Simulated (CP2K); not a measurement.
# BHO2 (oxoborinic acid): Pade/SZV-MOLOPT-SR-GTH (core potential)

Aim: the energy change on altering one bond length of BHO2 (oxoborinic acid) at Pade/SZV-MOLOPT-SR-GTH (core potential), from 2 runs. 

The calculation is run with CP2K 2026.2.

1 further run of the same task is left out (set aside as unsound or not needed).

## (1) The system as given

The species is BHO2 (4 atoms), meant as a singlet with charge 0. As SMILES, `O=BO`. The shape is that of a PBE0-D4/def2-TZVP optimisation.

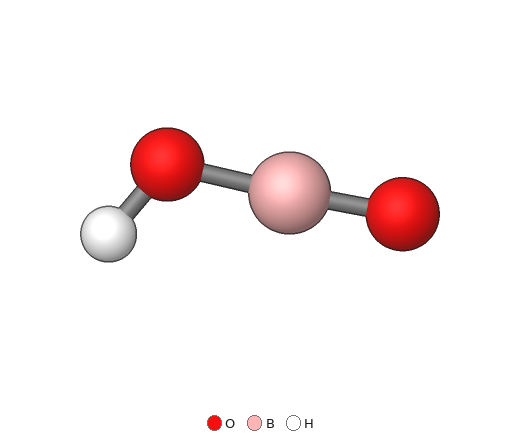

Viewed from a chosen angle; oxygen red, boron pink, hydrogen white.

## (2) The energy at Pade/SZV-MOLOPT-SR-GTH (core potential)

Contents of gas.inp:

```
&GLOBAL
  PROJECT gas
  RUN_TYPE ENERGY
  PRINT_LEVEL MEDIUM
&END

&FORCE_EVAL
  METHOD Quickstep
  &DFT
    BASIS_SET_FILE_NAME BASIS_MOLOPT
    POTENTIAL_FILE_NAME GTH_POTENTIALS
    CHARGE 0
    MULTIPLICITY 1
    &QS
      METHOD GPW
      EPS_DEFAULT 1.0E-10
    &END
    &MGRID
      CUTOFF 400
      REL_CUTOFF 50
      NGRIDS 4
    &END
    &POISSON
      PERIODIC NONE
      POISSON_SOLVER MULTIPOLE
    &END
    &SCF
      SCF_GUESS ATOMIC
      EPS_SCF 1.0E-06
      MAX_SCF 80
      ADDED_MOS 5
      &DIAGONALIZATION
        ALGORITHM STANDARD
      &END
      &MIXING
        METHOD DIRECT_P_MIXING
        ALPHA 0.4
      &END
    &END
    &XC
      &XC_FUNCTIONAL PADE
      &END
    &END
    &PRINT
      &MOMENTS
        PERIODIC F
        REFERENCE COM
        MAX_MOMENT 1
      &END
      &MO ON
        ENERGIES T
        OCCUPATION_NUMBERS T
        NDIGITS 6
        &EACH
          QS_SCF 0
        &END
        ADD_LAST NUMERIC
      &END
      &HIRSHFELD OFF
      &END
    &END
  &END
  &SUBSYS
    &CELL
      ABC [angstrom] 9.7 7.9 8.2
      PERIODIC NONE
    &END
    &COORD
      O     -1.555100     0.523500     0.428500
      B     -0.423900     0.132000     0.248600
      O      0.816700    -0.302000     0.108600
      H      1.162300    -0.353500    -0.785700
    &END
    &TOPOLOGY
      &CENTER_COORDINATES
      &END
    &END
    &KIND O
      BASIS_SET SZV-MOLOPT-SR-GTH-q6
      POTENTIAL GTH-PADE-q6
    &END
    &KIND B
      BASIS_SET SZV-MOLOPT-SR-GTH-q3
      POTENTIAL GTH-PADE-q3
    &END
    &KIND H
      BASIS_SET SZV-MOLOPT-SR-GTH-q1
      POTENTIAL GTH-PADE-q1
    &END
  &END
&END
```

Launch:

```bash
OMP_NUM_THREADS=1 cp2k.psmp -i gas.inp -o gas.out
```

Standard output:

```text
CP2K| version string:                                       CP2K version 2026.2
[...]
 GLOBAL| Method name                                                        CP2K
[...]
 GLOBAL| Run type                                                         ENERGY
[...]
 DFT| Spin restricted Kohn-Sham (RKS) calculation                            RKS
 DFT| Multiplicity                                                             1
[...]
 DFT| Charge                                                                   0
[...]
 FUNCTIONAL| PADE:
 QS| Method:                                                                 GPW
[...]
 QS| Density cutoff [a.u.]:                                                200.0
[...]
 QS| Relative density cutoff [a.u.]:                                        25.0
[...]
                             - Atoms:                                          4
[...]
                             - Spherical basis functions:                     13
[...]
 Number of electrons:                                                         16
[...]
     1 P_Mix/Diag. 0.40E+00    0.2     1.87673003       -35.0856102206 -3.51E+01
[...]
    14 DIIS/Diag.  0.44E-06    0.2     0.00000024       -35.3178760428 -2.00E-12
  *** SCF run converged in    14 steps ***
[...]
  Overlap energy of the core charge distribution:               0.00004103641466
  Self energy of the core charge distribution:                -89.28520082639200
  Core Hamiltonian energy:                                     25.96674633774971
  Hartree energy:                                              36.19647605830274
  Exchange-correlation energy:                                 -8.19593864888723
  Total energy:                                               -35.31787604281212
[...]
                     Mulliken Population Analysis
 #  Atom  Element  Kind  Atomic population                           Net charge
       1     O        1          6.542180                             -0.542180
       2     B        2          2.250500                              0.749500
       3     O        1          6.649841                             -0.649841
       4     H        3          0.557479                              0.442521
 # Total charge                             16.000000                  0.000000
[...]
  Dipole moment [Debye]
    X=  0.2796052E+01 Y= -0.8174974E+00 Z= -0.2325798E+01  Total=      3.7276729
 ENERGY| Total FORCE_EVAL ( QS ) energy [hartree]            -35.317876042812124
[...]
```

It took 3.9 s on 1 thread of Arm Neoverse V1, shared host; peak memory 0.5 GiB.

## (3) The distorted shape

Contents of molecule.xyz:

```xyz
4

O     -1.831563     0.564697     1.143896
B     -0.700363     0.173197     0.963996
O      0.540237    -0.260803     0.823996
H      1.162300    -0.353500    -0.785700
```

Contents of run.inp:

```
&global
  project run
  run_type ENERGY
  print_level MEDIUM
&end global

&force_eval
  method Quickstep
  &dft
    basis_set_file_name BASIS_MOLOPT
    potential_file_name GTH_POTENTIALS
    charge 0
    multiplicity 1
    &qs
      method GPW
      eps_default 1.0E-10
    &end qs
    &mgrid
      cutoff 400
      rel_cutoff 50
      ngrids 4
    &end mgrid
    &poisson
      periodic NONE
      poisson_solver MULTIPOLE
    &end poisson
    # self-consistent field
    &scf
      scf_guess ATOMIC
      eps_scf 1.0E-06
      max_scf 150
      added_mos 10
      &diagonalization
        algorithm STANDARD
      &end diagonalization
      &mixing
        method DIRECT_P_MIXING
        alpha 0.4
      &end mixing
    &end scf
    &xc
      &xc_functional PADE
      &end xc_functional
    &end xc
    # extra output
    &print
      &moments
        periodic F
        reference COM
        max_moment 1
      &end moments
      &mo ON
        energies T
        occupation_numbers T
        ndigits 6
        &each
          qs_scf 0
        &end each
        add_last NUMERIC
      &end mo
      &hirshfeld OFF
      &end hirshfeld
    &end print
  &end dft
  # atoms, cell and kinds
  &subsys
    # box in angstrom
    &cell
      abc [angstrom] 10 7.9 8.9
      periodic NONE
    &end cell
    &topology
      coord_file_name molecule.xyz
      coord_file_format XYZ
      &center_coordinates
      &end center_coordinates
    &end topology
    &kind O
      basis_set SZV-MOLOPT-SR-GTH-q6
      potential GTH-PADE-q6
    &end kind
    &kind B
      basis_set SZV-MOLOPT-SR-GTH-q3
      potential GTH-PADE-q3
    &end kind
    &kind H
      basis_set SZV-MOLOPT-SR-GTH-q1
      potential GTH-PADE-q1
    &end kind
  &end subsys
&end force_eval
```

Launch:

```bash
OMP_NUM_THREADS=1 cp2k.psmp run.inp > run.out
```

Standard output:

```text
CP2K| version string:                                       CP2K version 2026.2
[...]
 GLOBAL| Method name                                                        CP2K
[...]
 GLOBAL| Run type                                                         ENERGY
[...]
 *** WARNING in qs_environment.F:2210 :: More added MOs requested than     ***
 *** available. The full set of unoccupied MOs will be used. Use           ***
 *** 'ADDED_MOS -1' to always use all available MOs and to get rid of this ***
[...]
 DFT| Spin restricted Kohn-Sham (RKS) calculation                            RKS
 DFT| Multiplicity                                                             1
[...]
 DFT| Charge                                                                   0
[...]
 FUNCTIONAL| PADE:
 QS| Method:                                                                 GPW
[...]
 QS| Density cutoff [a.u.]:                                                200.0
[...]
 QS| Relative density cutoff [a.u.]:                                        25.0
[...]
                             - Atoms:                                          4
[...]
                             - Spherical basis functions:                     13
[...]
 Number of electrons:                                                         16
[...]
     1 P_Mix/Diag. 0.40E+00    0.2     1.87119577       -34.9158929335 -3.49E+01
[...]
    15 DIIS/Diag.  0.15E-06    0.2     0.00000015       -35.1948176736 -2.66E-12
  *** SCF run converged in    15 steps ***
[...]
  Overlap energy of the core charge distribution:               0.00004099685136
  Self energy of the core charge distribution:                -89.28520082639200
  Core Hamiltonian energy:                                     25.81930544740625
  Hartree energy:                                              36.35586333113708
  Exchange-correlation energy:                                 -8.08482662262051
  Total energy:                                               -35.19481767361781
[...]
                     Mulliken Population Analysis
 #  Atom  Element  Kind  Atomic population                           Net charge
       1     O        1          6.546685                             -0.546685
       2     B        2          2.308852                              0.691148
       3     O        1          6.563535                             -0.563535
       4     H        3          0.580928                              0.419072
 # Total charge                             16.000000                 -0.000000
[...]
  Dipole moment [Debye]
    X=  0.3542988E+01 Y= -0.9849157E+00 Z= -0.3570718E+01  Total=      5.1257048
 ENERGY| Total FORCE_EVAL ( QS ) energy [hartree]            -35.194817673617806
[...]
```

Run time: 4.8 s. Hardware: 1 thread of Arm Neoverse V1, shared host; peak memory 0.55 GiB.

## (4) Outcome

At Pade/SZV-MOLOPT-SR-GTH (core potential):

| quantity | value |
| --- | --- |
| first shape: total energy | -35.31788 Eh |
| first shape: dipole moment | 3.73 D |
| first shape: HOMO energy | -8.40 eV |
| first shape: LUMO energy | 0.26 eV |
| first shape: HOMO–LUMO gap | 8.66 eV |
| distorted shape: total energy | -35.19482 Eh |
| distorted shape: dipole moment | 5.13 D |
| distorted shape: HOMO energy | -7.41 eV |
| distorted shape: LUMO energy | -5.12 eV |
| distorted shape: HOMO–LUMO gap | 2.29 eV |
| energy change with the O3–H4 bond stretched from 0.960 to 1.728 Å | 3.349 eV |

In words: With the O3–H4 bond stretched from 0.960 to 1.728 Å the energy rises by 3.35 eV (323 kJ/mol). The first shape isn't relaxed at this level, so the change isn't measured from a minimum. The minimal basis adds a large error of its own.
